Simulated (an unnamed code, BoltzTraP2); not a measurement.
## Strain and the band edges of NaAgBr2 (invented, alpha-NaFeO2 type)

Aim: how do the band edges of NaAgBr2 (invented, alpha-NaFeO2 type) move and split under small strains? The cell was relaxed beforehand at this level; its volume lies 13.6 % under that of the starting entry.

Calculated with the unnamed code; DFT PBEsol, scalar-relativistic, plane waves, PAW.

## Step 1: The starting structure

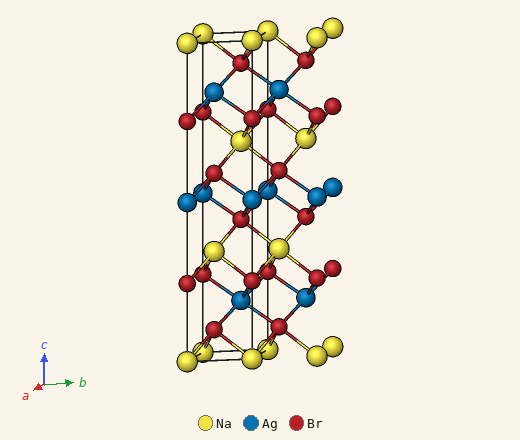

The starting structure, seen slightly off an axis (sodium yellow, silver blue, bromine red). 1×2×1 cells are drawn. This picture shows the conventional cell, with its axes. Bonds to atoms that aren't drawn are left out. Some periodic images of atoms are drawn too.

## Step 2: Tighter thresholds

The runs that follow take small differences, which need a base closer to rest than an ordinary relaxation gives.

Input file input.yaml:

```yaml
crystal:
  lattice:
    - [2.0719596399, 1.1962464559, 6.5616492657]
    - [-2.0719596399, 1.1962464559, 6.5616492657]
    - [0.0, -2.3924929117, 6.5616492657]
  atoms:
    - { symbol: Na, position: [1.0, 0.0, 0.0] }
    - { symbol: Ag, position: [0.5, 0.5, 0.5] }
    - { symbol: Br, position: [0.2453352036, 0.2453352036, 0.2453352036] }
    - { symbol: Br, position: [0.7546647964, 0.7546647964, 0.7546647964] }
kpoints:
  mp_grid: { grid: [9, 9, 9] }
hamiltonian:
  xc: pbesol
scf:
  occupations: { method: fixed }
output:
  forces: true
  stress: true
  eigenvalues: true
relax:
  adjacent_minimum: "off"
  f_tol: 0.001
  max_steps: 60
  cell: { stress_tol: 0.01 }
```

Launch:

```bash
> dft run input.yaml --threads 2 --pin off --max-ram 5120MiB --backend cpu --events-out ev --progress --plain --runs-dir out
```

Numbers of over 12 decimals in the logs are rounded to 6 here.

The log of the run:

```text
[...]
cell:  # Å, volume = 97.5812 Å³
    - [2.071960, 1.196246, 6.561649]
    - [-2.071960, 1.196246, 6.561649]
    - [0.0, -2.392493, 6.561649]
  atoms:
    - { symbol: Na, position: [1.0, 0.0, -5.551115123125783e-17] }
    - { symbol: Ag, position: [0.5, 0.5, 0.500000] }
    - { symbol: Br, position: [0.245335, 0.245335, 0.245335] }
    - { symbol: Br, position: [0.754665, 0.754665, 0.754665] }
[key lines of the parts left out:]
SCF converged after 6 iterations
Free energy (F): -14474.673967 eV
Fermi energy:    5.171545 eV
P = ⅓ Tr σ = 0.0020 GPa (0.020 kbar)
```

The job ended after 10 s (2 threads of Intel Xeon Platinum 8488C (Sapphire Rapids), shared host; peak memory 0.54 GiB; 20 s of CPU time).

Little changed from the start: no atom moved by 0.005 Å and no cell edge by 0.1 %.

Numbers from this step:

| Property | Result |
| --- | --- |
| free energy | -14474.6740 eV |
| pressure | 0.001995 GPa |
| energy per atom | -3618.6685 eV |
| volume per atom | 24.40 Å³ |
| VBM k | 0.4444, 0.4444, 0.4444 |
| CBM k | 0, 0, 0 |
| gap on the ground-state mesh | 2.001 eV |
| direct gap on the ground-state mesh | 2.107 eV |

## Step 3: Effective masses

Central differences along 13 directions give the curvature at each extremum. Two step lengths are used, which the caption names.

input.yaml, the sections that differ from step 2:

```yaml
scf:
  occupations: { method: gaussian, width: 0.01 }
  n_extra_bands: 10
output:
  eigenvalues: true
  eigenstates:
    kpoints:
      - [0.0, 0.0, 0.0]
      - [0.002638101, -0.002638101, 0.0]
      - [0.001523108, 0.001523108, -0.003046217]
      - [0.008354551, 0.008354551, 0.008354551]
      - [0.002942419, -0.000788419, -0.002154]
      - [0.000788419, -0.002942419, 0.002154]
      - [0.007772979, 0.004042141, 0.00590756]
      - [-0.004042141, -0.007772979, -0.00590756]
      [... 151 more points cut here ...]
checkpoint:
  read: start.run
  write: ck
  compress: false
  write_wavefunctions: false
  write_every: 100000
# crystal, kpoints, hamiltonian: as in step 2
# relax: removed
```

The log of the run:

```text
Warning: checkpoint.read: basis.xc_grid differs: saved 2, current 1 (points along each axis for each point of the dense box; where the key is left out runs that use forces, runs that use the stress, dielectric runs by a finite field, finite-displacement phonons, runs of phonons.displacement_patterns under a GGA or a meta-GGA, phonons by method: dfpt, dielectric runs by the response, runs on support functions, runs on [...]
[...]
--- Band table (eV; the first three rows and the last of 85) ---
  k-point 0: bands = [... 17 lower, 3.8585, 4.0276, 5.0651, 5.0651, 7.1726, 9.5513, 12.6582, 12.6582, ... 6 higher]
  k-point 1: bands = [... 17 lower, 3.8843, 3.9587, 4.8980, 5.0160, 7.6974, 9.9801, 11.8887, 12.8979, ... 6 higher]
  k-point 2: bands = [... 17 lower, 3.7305, 3.8452, 4.7052, 4.9380, 8.7323, 10.5630, 11.4691, 13.1503, ... 6 higher]
  k-point 84: bands = [... 17 lower, 3.7553, 3.9213, 4.8791, 5.1332, 8.9356, 9.7826, 12.3902, 12.5814, ... 6 higher]
[key lines of the parts left out:]
SCF converged after 2 iterations
Free energy (F): -14474.674011 eV
Fermi energy:    6.172119 eV
```

Elapsed: 11 s, on 2 threads; peak memory 0.53 GiB.

Numbers from this step:

| Quantity | Value |
| --- | --- |
| gap | 1.998 eV |
| least direct gap at the extrema | 2.107 eV |

Principal masses from central differences at 0.008 and 0.03 1/Å; none where several bands meet, where no mass tensor could be fitted or where the gap at the point is too small for a parabola. Band extrema:

```
      band  point    k1    k2    k3  valleys in the zone  degeneracy  E - E_VBM (eV)  direct gap there (eV)  m1 (m_e)  m2 (m_e)  m3 (m_e)  DOS mass of one valley (m_e)  conductivity mass (m_e)  non-parabolicity (1/eV)
conduction      Γ     0     0     0                    1           1           1.998                  2.107     0.249     0.249     0.252                          0.25                     0.25                        -
   valence      T  -0.5  -0.5  -0.5                    1           2               0                  3.521         -         -         -                             -                        -                        -
   valence      F     0  -0.5  -0.5                    3           1         -0.0736                  3.443     0.604      2.22      8.63                          2.26                     1.35                        -
```

The refined gap is 1.998 eV, 3 meV under the value on the ground-state mesh, which misses an extremum.

## Step 4: Strained cell: uniform, +0.5 %

Uniform scaling of the cell gives the volume potentials and the stiffness against it.

The cell differs from the one that the last finished run ended in (a 6.984 → 7.019 Å, b 6.984 → 7.019 Å, c 6.984 → 7.019 Å).

Input file input.yaml:

```yaml
crystal:
  lattice:
    - [2.0823194381, 1.2022276882, 6.594457512]
    - [-2.0823194381, 1.2022276882, 6.594457512]
    - [0.0, -2.4044553763, 6.594457512]
  atoms:
    - { symbol: Na, position: [1.0, 0.0, 0.0] }
    - { symbol: Ag, position: [0.5, 0.5, 0.5] }
    - { symbol: Br, position: [0.2453352036, 0.2453352036, 0.2453352036] }
    - { symbol: Br, position: [0.7546647964, 0.7546647964, 0.7546647964] }
kpoints:
  mp_grid: { grid: [6, 6, 6] }
hamiltonian:
  xc: pbesol
scf:
  occupations: { method: gaussian, width: 0.01 }
  n_extra_bands: 8
output:
  forces: true
  stress: true
  eigenvalues: true
  eigenstates: { kpoints: [[0.0, 0.0, 0.0], [0.5, 0.5, 0.5]] }
  write_potential: true
  volumetric_format: npy
relax:
  adjacent_minimum: "off"
  f_tol: 0.002
  max_steps: 30
```

The log of the run:

```text
[...]
--- Relaxed structure (3 steps of the walk, 3 accepted, 0 SCFs on fresh bases) ---
  F+E_penalty+E_count = -14474.67144694 eV   max|allowed force component| = 1.931e-6 eV/Å
  atoms:
    - { symbol: Na, position: [1.0, -5.551115123125783e-17, 0.0] }
    - { symbol: Ag, position: [0.5, 0.5, 0.5] }
    - { symbol: Br, position: [0.245001, 0.245001, 0.245001] }
    - { symbol: Br, position: [0.754999, 0.754999, 0.754999] }
[key lines of the parts left out:]
SCF converged after 5 iterations
Free energy (F): -14474.671447 eV
Fermi energy:    5.984463 eV
P = ⅓ Tr σ = -0.4670 GPa (-4.670 kbar)
```

It took 6.6 s on 2 threads; peak memory 0.47 GiB; 12 s of CPU time.

Relaxation path:

```
step  energy less that of the first step (eV)  largest force component (eV/Å)
   1                                   0.0000                          0.0272
   2                                  -0.0002                          0.0076
   3                                  -0.0002                          0.0000
```

The run keeps the 12 symmetry operations that it works with, so distortions that break them were not tested.

The relaxed structure:

```cif
data_structure
_symmetry_space_group_name_H-M 'P 1'
_symmetry_Int_Tables_number 1
_cell_length_a 7.0191
_cell_length_b 7.0191
_cell_length_c 7.0191
_cell_angle_alpha 34.515
_cell_angle_beta 34.515
_cell_angle_gamma 34.515
_cell_volume 99.05
loop_
_atom_site_label
_atom_site_type_symbol
_atom_site_fract_x
_atom_site_fract_y
_atom_site_fract_z
_atom_site_occupancy
Na1 Na 0.00000 0.00000 0.00000 1
Ag2 Ag 0.50000 0.50000 0.50000 1
Br3 Br 0.24500 0.24500 0.24500 1
Br4 Br 0.75500 0.75500 0.75500 1
```

From the run's Fermi level; bands 1 to 21 are filled. Levels at the listed points:

```
 k1   k2   k3  band 19 (eV)  band 20 (eV)  band 21 (eV)  band 22 (eV)  band 23 (eV)  band 24 (eV)
  0    0    0        -2.115         -1.09         -1.09         0.987           3.4         6.489
0.5  0.5  0.5        -2.415       -0.9871       -0.9871          2.49         3.171         6.228
```

The pressure is -0.47 GPa.

From the first step to the last the energy fell by 0.000 eV, and the largest move was 0.007 Å (Br4 and 1 other atom alike).

## Step 5: Strained cell: uniform, -0.5 %

The same strain reversed: the difference of the two runs gives the linear term.

The cell differs from the one that the last finished run ended in (a 7.019 → 6.949 Å, b 7.019 → 6.949 Å, c 7.019 → 6.949 Å).

Edit input.yaml of step 4 so:

```diff
@@ -2,5 +2,5 @@
   lattice:
-    - [2.0823194381, 1.2022276882, 6.594457512]
-    - [-2.0823194381, 1.2022276882, 6.594457512]
-    - [0.0, -2.4044553763, 6.594457512]
+    - [2.0615998417, 1.1902652236, 6.5288410194]
+    - [-2.0615998417, 1.1902652236, 6.5288410194]
+    - [0.0, -2.3805304471, 6.5288410194]
   atoms:
```

The log of the run:

```text
[...]
Crystal: 4 atoms, lattice volume = 96.125 Å³
Basis set: ecut = 420 eV, 1857 PW (Γ), FFT grids on a1−a2, a2, −a2+a3, exchange–correlation on 60×96×60 points (8 copies of the dense FFT grid, shifted against one another)
Bands: 29, of which v1, the nominal top of the filled ones, is band 21 counted from 1 (20 counted from 0)
Symmetry: 12 space group operations
[...]
--- Relaxed structure (3 steps of the walk, 3 accepted, 0 SCFs on fresh bases) ---
  F+E_penalty+E_count = -14474.67127525 eV   max|allowed force component| = 1.732e-5 eV/Å
  atoms:
    - { symbol: Na, position: [1.0, 0.0, 0.0] }
    - { symbol: Ag, position: [0.5, 0.5, 0.500000] }
    - { symbol: Br, position: [0.245678, 0.245678, 0.245678] }
    - { symbol: Br, position: [0.754322, 0.754322, 0.754322] }
[key lines of the parts left out:]
SCF converged after 5 iterations
Free energy (F): -14474.671275 eV
Fermi energy:    6.367380 eV
P = ⅓ Tr σ = 0.5146 GPa (5.146 kbar)
```

Run time: 7.2 s. Hardware: 2 threads; peak memory 0.46 GiB.

Relaxation path:

```
step  energy less that of the first step (eV)  largest force component (eV/Å)
   1                                   0.0000                          0.0303
   2                                  -0.0002                          0.0119
   3                                  -0.0002                          0.0000
```

Forces are held to the 12 operations that the run works with; a distortion that breaks them can't arise in this run.

Final coordinates:

```
Na Ag Br
1.0
     2.06160    1.19027    6.52884
    -2.06160    1.19027    6.52884
     0.00000   -2.38053    6.52884
Na Ag Br
1 1 2
Cartesian
  2.0616 1.1903 6.5288
  0.0000 0.0000 9.7933
  0.0000 0.0000 4.8120
  0.0000 0.0000 14.7745
```

From the run's Fermi level; bands 1 to 21 are filled. Levels at the listed points:

```
 k1   k2   k3  band 19 (eV)  band 20 (eV)  band 21 (eV)  band 22 (eV)  band 23 (eV)  band 24 (eV)
  0    0    0        -2.178        -1.128        -1.128         1.012         3.355         6.479
0.5  0.5  0.5        -2.497        -1.012        -1.012         2.555         3.192         6.318
```

The pressure is 0.51 GPa.

## Step 6: Strained cell: along x, +0.5 %

A stretch along x gives the potentials and stresses for that axis.

The cell differs from the one that the last finished run ended in (a 6.949 → 6.987 Å, b 6.949 → 6.987 Å, c 6.949 → 6.984 Å).

Edit input.yaml of step 5 so:

```diff
@@ -2,5 +2,5 @@
   lattice:
-    - [2.0615998417, 1.1902652236, 6.5288410194]
-    - [-2.0615998417, 1.1902652236, 6.5288410194]
-    - [0.0, -2.3805304471, 6.5288410194]
+    - [2.0823194381, 1.1962464559, 6.5616492657]
+    - [-2.0823194381, 1.1962464559, 6.5616492657]
+    - [0.0, -2.3924929117, 6.5616492657]
   atoms:
```

The log of the run:

```text
[...]
Crystal: 4 atoms, lattice volume = 98.069 Å³
Basis set: ecut = 420 eV, 1891 PW (Γ), FFT grids on a1−a2, a2, −a2+a3, exchange–correlation on 60×96×60 points (8 copies of the dense FFT grid, shifted against one another)
Bands: 29, of which v1, the nominal top of the filled ones, is band 21 counted from 1 (20 counted from 0)
Symmetry: 4 space group operations
[...]
--- Relaxed structure (3 steps of the walk, 3 accepted, 0 SCFs on fresh bases) ---
  F+E_penalty+E_count = -14474.67326697 eV   max|allowed force component| = 1.709e-3 eV/Å
  atoms:
    - { symbol: Na, position: [1.0, 0.0, 0.0] }
    - { symbol: Ag, position: [0.5, 0.5, 0.5] }
    - { symbol: Br, position: [0.245402, 0.245402, 0.244848] }
    - { symbol: Br, position: [0.754598, 0.754598, 0.755152] }
[key lines of the parts left out:]
SCF converged after 4 iterations
Free energy (F): -14474.673267 eV
Fermi energy:    6.112328 eV
P = ⅓ Tr σ = -0.1602 GPa (-1.602 kbar)
```

Run time: 10 s. Hardware: 2 threads; peak memory 0.52 GiB.

No atom moved by 0.005 Å in the relaxation.

From the run's Fermi level; bands 1 to 21 are filled. Levels at the listed points:

```
 k1   k2   k3  band 19 (eV)  band 20 (eV)  band 21 (eV)  band 22 (eV)  band 23 (eV)  band 24 (eV)
  0    0    0         -2.13        -1.113          -1.1        0.9915         3.376         6.443
0.5  0.5  0.5        -2.444        -1.005       -0.9915         2.508         3.175         6.266
```

## Step 7: Strained cell: along x, -0.5 %

The opposite sign, so that central differences cancel the even orders.

The cell differs from the one that the last finished run ended in (γ 34.7 → 34.4°; other edges change by under 0.2 %).

Edit input.yaml of step 6 so:

```diff
@@ -2,4 +2,4 @@
   lattice:
-    - [2.0823194381, 1.1962464559, 6.5616492657]
-    - [-2.0823194381, 1.1962464559, 6.5616492657]
+    - [2.0615998417, 1.1962464559, 6.5616492657]
+    - [-2.0615998417, 1.1962464559, 6.5616492657]
     - [0.0, -2.3924929117, 6.5616492657]
```

The log of the run:

```text
[...]
Crystal: 4 atoms, lattice volume = 97.093 Å³
Basis set: ecut = 420 eV, 1883 PW (Γ), FFT grids on a1−a2, a2, −a2+a3, exchange–correlation on 60×96×60 points (8 copies of the dense FFT grid, shifted against one another)
Bands: 29, of which v1, the nominal top of the filled ones, is band 21 counted from 1 (20 counted from 0)
Symmetry: 4 space group operations
[...]
--- Relaxed structure (3 steps of the walk, 3 accepted, 0 SCFs on fresh bases) ---
  F+E_penalty+E_count = -14474.67319545 eV   max|allowed force component| = 1.594e-3 eV/Å
  atoms:
    - { symbol: Na, position: [1.0, 0.0, 5.551115123125783e-17] }
    - { symbol: Ag, position: [0.5, 0.5, 0.5] }
    - { symbol: Br, position: [0.245295, 0.245295, 0.245802] }
    - { symbol: Br, position: [0.754705, 0.754705, 0.754198] }
[key lines of the parts left out:]
SCF converged after 4 iterations
Free energy (F): -14474.673195 eV
Fermi energy:    6.242320 eV
P = ⅓ Tr σ = 0.1746 GPa (1.746 kbar)
```

Wall time 13 s (2 threads); peak memory 0.52 GiB.

Hardly anything moved in the relaxation; the energy changed by under 0.2 meV an atom.

From the run's Fermi level; bands 1 to 21 are filled. Levels at the listed points:

```
 k1   k2   k3  band 19 (eV)  band 20 (eV)  band 21 (eV)  band 22 (eV)  band 23 (eV)  band 24 (eV)
  0    0    0        -2.168        -1.124        -1.111        0.9998         3.373         6.466
0.5  0.5  0.5        -2.464        -1.014       -0.9998          2.53         3.182         6.272
```

## Step 8: Strained cell: along z, +0.5 %

A stretch along z gives the potentials and stresses for that axis.

The cell differs from the one that the last finished run ended in (a 6.981 → 7.015 Å, b 6.981 → 7.015 Å, c 6.984 → 7.015 Å).

Edit input.yaml of step 7 so:

```diff
@@ -2,5 +2,5 @@
   lattice:
-    - [2.0615998417, 1.1962464559, 6.5616492657]
-    - [-2.0615998417, 1.1962464559, 6.5616492657]
-    - [0.0, -2.3924929117, 6.5616492657]
+    - [2.0719596399, 1.1962464559, 6.594457512]
+    - [-2.0719596399, 1.1962464559, 6.594457512]
+    - [0.0, -2.3924929117, 6.594457512]
   atoms:
```

The log of the run:

```text
[...]
Crystal: 4 atoms, lattice volume = 98.069 Å³
Basis set: ecut = 420 eV, 1889 PW (Γ), FFT grids on a1−a2, a2, −a2+a3, exchange–correlation on 60×96×60 points (8 copies of the dense FFT grid, shifted against one another)
Bands: 29, of which v1, the nominal top of the filled ones, is band 21 counted from 1 (20 counted from 0)
Symmetry: 12 space group operations
[...]
--- Relaxed structure (3 steps of the walk, 3 accepted, 0 SCFs on fresh bases) ---
  F+E_penalty+E_count = -14474.67327236 eV   max|allowed force component| = 6.000e-6 eV/Å
  atoms:
    - { symbol: Na, position: [1.0, -5.551115123125783e-17, 0.0] }
    - { symbol: Ag, position: [0.500000, 0.500000, 0.500000] }
    - { symbol: Br, position: [0.245238, 0.245238, 0.245238] }
    - { symbol: Br, position: [0.754762, 0.754762, 0.754762] }
[key lines of the parts left out:]
SCF converged after 3 iterations
Free energy (F): -14474.673272 eV
Fermi energy:    6.112817 eV
P = ⅓ Tr σ = -0.1479 GPa (-1.479 kbar)
```

Wall time 5.4 s (2 threads); peak memory 0.47 GiB.

From the run's Fermi level; bands 1 to 21 are filled. Levels at the listed points:

```
 k1   k2   k3  band 19 (eV)  band 20 (eV)  band 21 (eV)  band 22 (eV)  band 23 (eV)  band 24 (eV)
  0    0    0        -2.153        -1.101        -1.101        0.9949         3.396         6.513
0.5  0.5  0.5        -2.435       -0.9949       -0.9949         2.511         3.178         6.233
```

(Continued in part 2 of 2.)

[Launcher and loader lines and one remark on files are left out of these logs.]

[Logs are printed without paths, hosts, clocks, repeated set-up lines and the standing remarks that a program may print on its own settings, such as how far it seeks lower states.]

[Hosts, paths, dates, database ids (printed as entryN), source tags and the programs' standing remarks are cut or masked in the printed files.]
